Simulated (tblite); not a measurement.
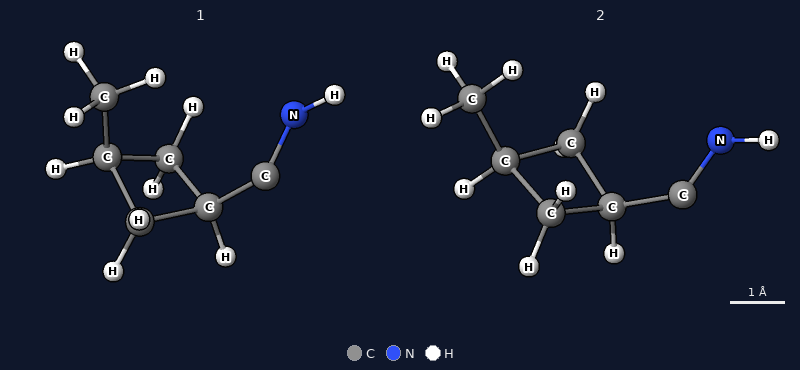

Two geometries of C6H10N (multiplicity 2), drawn at one scale. One is the start of a relaxation, the other its converged end. A ball-and-stick model, seen at a tilt.

All numbers below come from GFN2-xTB geometry optimisation, gas phase in tblite. 

**Which one is relaxed?**

Structure 2 is the relaxed one. After 123 geometry steps the energy has fallen by 54.1 kJ/mol. An H atom moves most after the best rigid fit: 1.11 Å. By element the largest moves are H 1.11 Å, N 0.71 Å, C 0.62 Å. Near-neighbour distances that change, for instance: C–C 1.493 → 1.555 Å, C–H 1.134 → 1.088 Å, C–N 1.280 → 1.239 Å, C–C 1.485 → 1.517 Å. Among the angles between lasting bonds that change: C–C–C 109.0° → 116.3°, C–C–H 119.0° → 112.1°, C–C–H 109.9° → 116.6°.

Timing: the GFN2-xTB geometry optimisation behind this (17 atoms in its input) needed 0.42 s of wall time on one thread of AMD EPYC 9R45, with a peak memory of 0.18 GiB. The host was shared with other jobs.
